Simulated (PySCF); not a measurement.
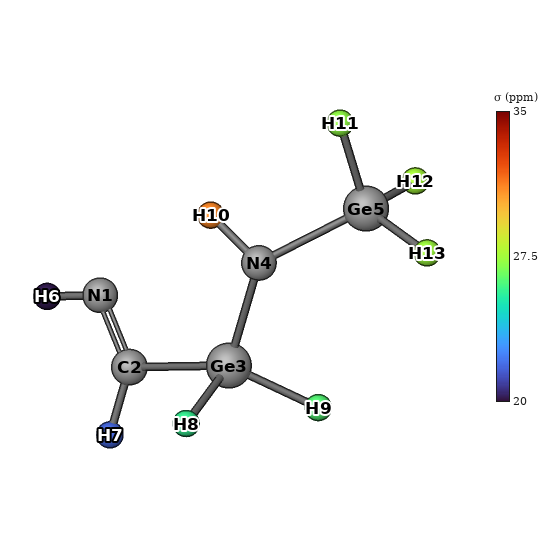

Atoms are coloured by their isotropic NMR shieldings (H only, the others grey). Geometry: a frame of a GFN2-xTB molecular-dynamics simulation, not a minimum. Properties computed with GIAO PBE0/pcSseg-1 NMR shielding, non-relativistic, gas phase (PySCF 2.14.0).

List the isotropic NMR shieldings of the H atoms.

```
atom  σ (ppm)
  H6    20.18
  H7    21.86
  H8    25.73
  H9    26.24
 H10    31.09
 H11    27.18
 H12    27.61
 H13    27.43
```

Timing: the PBE0/pcSseg-1 NMR shielding run behind this (13 atoms in its input) took 58 s on one thread (processor not recorded).
